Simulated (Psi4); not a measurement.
**Single-point calculation, with input and output: C2H7AlO**

- system: C2H7AlO, SMILES [CH3][Al]([CH3])[OH]
- method: BP86/def2-SVP, RKS (Psi4 1.11)

The geometry comes from this level: PBE0-D4/def2-TZVP.

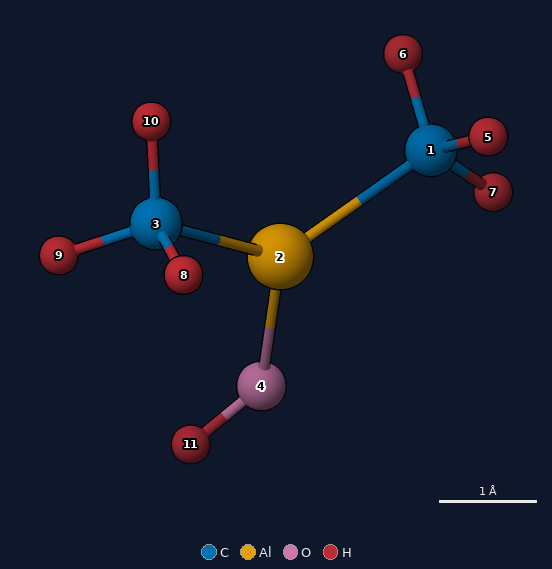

The structure as given in the input (ball-and-stick view, seen at a tilt; atoms are numbered from 1 in the order of the input). Sticks mark near contacts.

## Input file (c2h7alo.dat)
```
memory 1600 MB

molecule system {
  0 1
  C     -0.015900     1.513700    -1.055700
  Al    -0.229400    -0.242300    -0.246600
  C      0.537500    -0.754200     1.475800
  O     -1.135900    -1.369900    -1.148400
  H      1.037800     1.807200    -1.105000
  H     -0.523000     2.283700    -0.464200
  H     -0.425500     1.548200    -2.067700
  H      1.530400    -1.197100     1.337200
  H     -0.068800    -1.495100     2.004500
  H      0.667000     0.108000     2.136200
  H     -1.308600    -2.259500    -0.845500
  units angstrom
  symmetry c1
}

set {
  basis     def2-SVP
  reference rks
}

energy_value, wavefunction = energy('bp86', return_wfn=True)
```

Machine: 1 thread of Intel Xeon (Granite Rapids), 32 GiB of memory available, shared host.

Command:
```bash
psi4 c2h7alo.dat c2h7alo.out -n 1
```

## The program's output
```
Psi4 1.11 release

   => Loading Basis Set <=

    Name: DEF2-SVP
    Role: ORBITAL
    Keyword: BASIS

         ---------------------------------------------------------
                                   SCF
                              RKS Reference
                        1 Threads,   1525 MiB Core
         ---------------------------------------------------------

  ==> Geometry <==

    Molecular point group: c1
    Full point group: C1

    Geometry (in Angstrom), charge = 0, multiplicity = 1:

       Center              X                  Y                   Z               Mass
    ------------   -----------------  -----------------  -----------------  -----------------
         C            0.216198987555     1.764046194428    -0.799352537618    12.000000000000
         AL           0.002698987555     0.008046194428     0.009747462382    26.981538530000
         C            0.769598987555    -0.503853805572     1.732147462382    12.000000000000
         O           -0.903801012445    -1.119553805572    -0.892052537618    15.994914619570
         H            1.269898987555     2.057546194428    -0.848652537618     1.007825032230
         H           -0.290901012445     2.534046194428    -0.207852537618     1.007825032230
         H           -0.193401012445     1.798546194428    -1.811352537618     1.007825032230
         H            1.762498987555    -0.946753805572     1.593547462382     1.007825032230
         H            0.163298987555    -1.244753805572     2.260847462382     1.007825032230
         H            0.899098987555     0.358346194428     2.392547462382     1.007825032230
         H           -1.076501012445    -2.009153805572    -0.589152537618     1.007825032230

  Running in c1 symmetry.

  Rotational constants: A =      0.19935  B =      0.16598  C =      0.09369 [cm^-1]
  Rotational constants: A =   5976.25528  B =   4975.92339  C =   2808.74894 [MHz]
  Nuclear repulsion =  154.609069676539661

  Charge       = 0
  Multiplicity = 1
  Electrons    = 40
  Nalpha       = 20
  Nbeta        = 20

  ==> Algorithm <==

  SCF Algorithm Type is DF.
  DIIS enabled.
  MOM disabled.
  Fractional occupation disabled.
  Guess Type is SAD.
  Energy threshold   = 1.00e-06
  Density threshold  = 1.00e-06
  Integral threshold = 1.00e-12

  ==> Primary Basis <==

  Basis Set: DEF2-SVP
    Blend: DEF2-SVP
    Number of shells: 47
    Number of basis functions: 95
    Number of Cartesian functions: 99
    Spherical Harmonics?: true
    Max angular momentum: 2

  ==> DFT Potential <==

   => LibXC <=

    Version 7.1.2

   => Composite Functional: BP86 <=

    BP86 GGA Exchange-Correlation Functional

    Deriv               =              1
    GGA                 =           TRUE
    Meta                =          FALSE

    Exchange Hybrid     =          FALSE
    MP2 Hybrid          =          FALSE

   => Exchange Functionals <=

    1.0000     XC_GGA_X_B88

   => Correlation Functionals <=

    1.0000     XC_GGA_C_P86

   => LibXC Density Thresholds  <==

    XC_GGA_C_P86:  1.00E-15
    XC_GGA_X_B88:  1.00E-15

   => Molecular Quadrature <=

    Radial Scheme          =       TREUTLER
    Pruning Scheme         =           NONE
    Nuclear Scheme         =       TREUTLER

    Blocking Scheme        =         OCTREE
    BS radius alpha        =              1
    Pruning alpha          =              1
    Radial Points          =             75
    Spherical Points       =            302
    Total Points           =         238074
    Total Blocks           =           1822
    Max Points             =            256
    Max Functions          =             94
    Weights Tolerance      =       1.00E-15

   => Loading Basis Set <=

    Name: (DEF2-SVP AUX)
    Role: JKFIT
    Keyword: DF_BASIS_SCF

  ==> Integral Setup <==

  DFHelper Memory: AOs need 0.035 GiB; user supplied 0.653 GiB.
  SCF_SUBTYPE=INCORE selected. In-core MEM_DF algorithm will be used.
  Using in-core AOs.

  ==> MemDFJK: Density-Fitted J/K Matrices <==

    J tasked:                   Yes
    K tasked:                    No
    wK tasked:                   No
    Memory [MiB]:               668
    Algorithm:                 Core
    Schwarz Cutoff:           1E-12
    Mask sparsity (%):       1.8837
    Fitting Condition:        1E-10

   => Auxiliary Basis Set <=

  Basis Set: (DEF2-SVP AUX)
    Blend: DEF2-UNIVERSAL-JKFIT
    Number of shells: 155
    Number of basis functions: 481
    Number of Cartesian functions: 566
    Spherical Harmonics?: true
    Max angular momentum: 4

  Cached 100.0% of DFT collocation blocks in 0.465 [GiB].

  Minimum eigenvalue in the overlap matrix is 1.3446868810E-02.
  Reciprocal condition number of the overlap matrix is 2.4875803062E-03.
    Using symmetric orthogonalization.

  ==> Pre-Iterations <==

  SCF Guess: Superposition of Atomic Densities via on-the-fly atomic UHF (no occupation information).

   -------------------------
    Irrep   Nso     Nmo
   -------------------------
     A         95      95
   -------------------------
    Total      95      95
   -------------------------

  ==> Iterations <==

                           Total Energy        Delta E     RMS |[F,P]|

   @DF-RKS iter SAD:  -397.13821737760031   -3.97138e+02   0.00000e+00
   @DF-RKS iter   1:  -397.10251453570373    3.57028e-02   1.40264e-02 ADIIS/DIIS
   @DF-RKS iter   2:  -395.34856310153606    1.75395e+00   2.27996e-02 ADIIS/DIIS
   @DF-RKS iter   3:  -397.83450395516167   -2.48594e+00   5.52283e-03 ADIIS/DIIS
   @DF-RKS iter   4:  -397.94846255646394   -1.13959e-01   2.02713e-03 ADIIS/DIIS
   @DF-RKS iter   5:  -397.96630954419038   -1.78470e-02   2.02152e-04 ADIIS/DIIS
   @DF-RKS iter   6:  -397.96647350115217   -1.63957e-04   6.94600e-05 DIIS
   @DF-RKS iter   7:  -397.96649081623656   -1.73151e-05   3.40590e-05 DIIS
   @DF-RKS iter   8:  -397.96649658039934   -5.76416e-06   4.69922e-06 DIIS
   @DF-RKS iter   9:  -397.96649667453573   -9.41364e-08   1.10142e-06 DIIS
   @DF-RKS iter  10:  -397.96649668332520   -8.78947e-09   1.98699e-07 DIIS
  Energy and wave function converged.

  ==> Post-Iterations <==

   Electrons on quadrature grid:
      Ntotal   =   40.0000006118 ; deviation = 6.118e-07

    Orbital Energies [Eh]
    ---------------------

    Doubly Occupied:

       1A    -55.394335     2A    -18.751204     3A     -9.883089
       4A     -9.878366     5A     -3.912775     6A     -2.523827
       7A     -2.516720     8A     -2.514255     9A     -0.860507
      10A     -0.605741    11A     -0.596251    12A     -0.435168
      13A     -0.349504    14A     -0.348487    15A     -0.340496
      16A     -0.340033    17A     -0.308960    18A     -0.265492
      19A     -0.261115    20A     -0.230939

    Virtual:

      21A     -0.021267    22A     -0.007968    23A      0.049200
      24A      0.070226    25A      0.094127    26A      0.107343
      27A      0.115706    28A      0.125047    29A      0.126011
      30A      0.145264    31A      0.176235    32A      0.192285
      33A      0.323166    34A      0.333709    35A      0.347605
      36A      0.387974    37A      0.416858    38A      0.458730
      39A      0.474551    40A      0.511489    41A      0.524149
      42A      0.543561    43A      0.577830    44A      0.611272
      45A      0.614443    46A      0.637426    47A      0.645739
      48A      0.647454    49A      0.650176    50A      0.660227
      51A      0.672004    52A      0.774231    53A      0.796050
      54A      0.830062    55A      0.843528    56A      0.955084
      57A      1.021319    58A      1.080484    59A      1.143253
      60A      1.181763    61A      1.188665    62A      1.293072
      63A      1.302190    64A      1.429504    65A      1.479443
      66A      1.483289    67A      1.677426    68A      1.694509
      69A      1.701600    70A      1.705663    71A      1.716322
      72A      1.770027    73A      1.818136    74A      1.870867
      75A      1.887882    76A      1.897319    77A      1.928224
      78A      2.165673    79A      2.195589    80A      2.211165
      81A      2.353028    82A      2.363033    83A      2.373156
      84A      2.379436    85A      2.604542    86A      2.615275
      87A      2.622667    88A      2.779909    89A      2.840934
      90A      2.851538    91A      2.857467    92A      2.863901
      93A      2.891459    94A      3.058047    95A      3.619893

    Final Occupation by Irrep:
              A
    DOCC [    20 ]
    NA   [    20 ]
    NB   [    20 ]

  @DF-RKS Final Energy:  -397.96649668332520

   => Energetics <=

    Nuclear Repulsion Energy =            154.6090696765396615
    One-Electron Energy =                -855.3958642773275187
    Two-Electron Energy =                 343.5873092565539650
    DFT Exchange-Correlation Energy =     -40.7670113390913400
    Empirical Dispersion Energy =           0.0000000000000000
    VV10 Nonlocal Energy =                  0.0000000000000000
    Total Energy =                       -397.9664966833252038

Computation Completed

Properties will be evaluated at   0.000000,   0.000000,   0.000000 [a0]

Properties computed using the SCF density matrix

 Multipole Moments:

 ------------------------------------------------------------------------------------
     Multipole            Electronic (a.u.)      Nuclear  (a.u.)        Total (a.u.)
 ------------------------------------------------------------------------------------

 L = 1.  Multiply by 2.5417464519 to convert [e a0] to [Debye]
 Dipole X            :         -2.2448470            2.3686952            0.1238481
 Dipole Y            :         -2.6443867            2.3756650           -0.2687217
 Dipole Z            :         -2.1905751            2.6021500            0.4115749
 Magnitude           :                                                    0.5068961

 ------------------------------------------------------------------------------------

	total time  =          5 seconds =       0.08 minutes

    Psi4 run time: 0:00:04.86
```

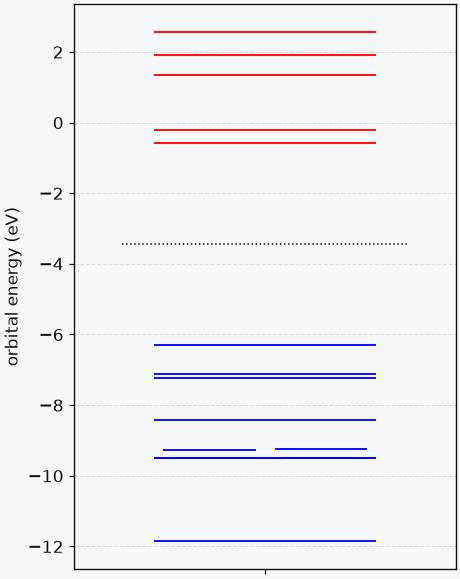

Orbital energies near the frontier; the dotted line parts filled from empty levels, and levels within 0.02 eV of each other stand side by side. Highest filled −6.28 eV, lowest empty −0.58 eV, 5.70 eV apart.

## Key numbers

- outcome: converged
- total energy: −397.966497 hartree
- basis functions: 95
- HOMO: −6.28 eV
- LUMO: −0.58 eV
- dipole moment: 1.29 D
- wall time: 6 s
- peak memory: 0.72 GiB
